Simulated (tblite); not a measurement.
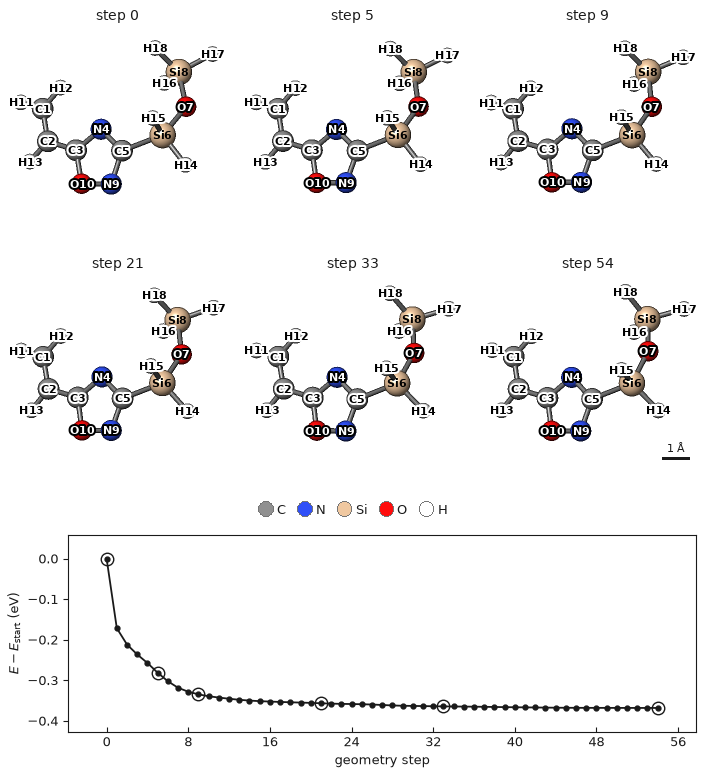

Frames of a relaxation of C$_{4}$H$_{8}$N$_{2}$O$_{2}$Si$_{2}$, marked on the history of the run. Style: ball-and-stick. Shown at a tilt.

These are results of GFN2-xTB geometry optimisation, gas phase (tblite), not measurements. 

What happens along the run?

Over 54 geometry steps the energy falls by 0.368 eV. The largest move after the best rigid fit is that of O7, 0.34 Å. By element the largest moves are O 0.34 Å, H 0.32 Å, Si 0.08 Å, C 0.06 Å, N 0.05 Å. Near-neighbour distances that change, for instance: Si6–O7 1.657 → 1.613 Å, C2–C3 1.401 → 1.442 Å, C3–O10 1.381 → 1.342 Å, Si6–H15 1.496 → 1.462 Å. Bond angles that change, for instance: Si6–O7–Si8 137.4° → 155.4°, H14–Si6–H15 106.3° → 115.6°, C5–Si6–O7 113.9° → 107.8°. Among other motions, torsion angles change about Si6–O7 by about 20°. Cost: 0.86 s on 1 thread of Arm Neoverse N1 (shared host). From step 0 to 5: O7 moves most (0.10 Å), energy −0.281 eV. From step 5 to 9: H17 moves most (0.09 Å), energy −0.053 eV. From step 9 to 21: H17 moves most (0.10 Å), energy −0.022 eV. From step 21 to 33: O7 moves most (0.11 Å), energy −0.008 eV. From step 33 to 54: O7 moves most (0.10 Å), energy −0.004 eV.

```json
{"step": "0", "E − E(0), eV": "0.0000"}
{"step": "1", "E − E(0), eV": "-0.1716"}
{"step": "2", "E − E(0), eV": "-0.2118"}
{"step": "3", "E − E(0), eV": "-0.2363"}
{"step": "4", "E − E(0), eV": "-0.2572"}
{"step": "5", "E − E(0), eV": "-0.2812"}
{"step": "6", "E − E(0), eV": "-0.3023"}
{"step": "7", "E − E(0), eV": "-0.3183"}
{"step": "8", "E − E(0), eV": "-0.3281"}
{"step": "9", "E − E(0), eV": "-0.3346"}
{"step": "10", "E − E(0), eV": "-0.3392"}
{"step": "12", "E − E(0), eV": "-0.3454"}
{"step": "15", "E − E(0), eV": "-0.3513"}
{"step": "17", "E − E(0), eV": "-0.3533"}
{"step": "19", "E − E(0), eV": "-0.3549"}
{"step": "22", "E − E(0), eV": "-0.3574"}
{"step": "24", "E − E(0), eV": "-0.3584"}
{"step": "26", "E − E(0), eV": "-0.3597"}
{"step": "29", "E − E(0), eV": "-0.3627"}
{"step": "31", "E − E(0), eV": "-0.3635"}
{"step": "33", "E − E(0), eV": "-0.3643"}
{"step": "35", "E − E(0), eV": "-0.3647"}
{"step": "38", "E − E(0), eV": "-0.3657"}
{"step": "40", "E − E(0), eV": "-0.3664"}
{"step": "42", "E − E(0), eV": "-0.3670"}
{"step": "45", "E − E(0), eV": "-0.3677"}
{"step": "47", "E − E(0), eV": "-0.3679"}
{"step": "49", "E − E(0), eV": "-0.3679"}
{"step": "52", "E − E(0), eV": "-0.3681"}
{"step": "54", "E − E(0), eV": "-0.3681"}
```
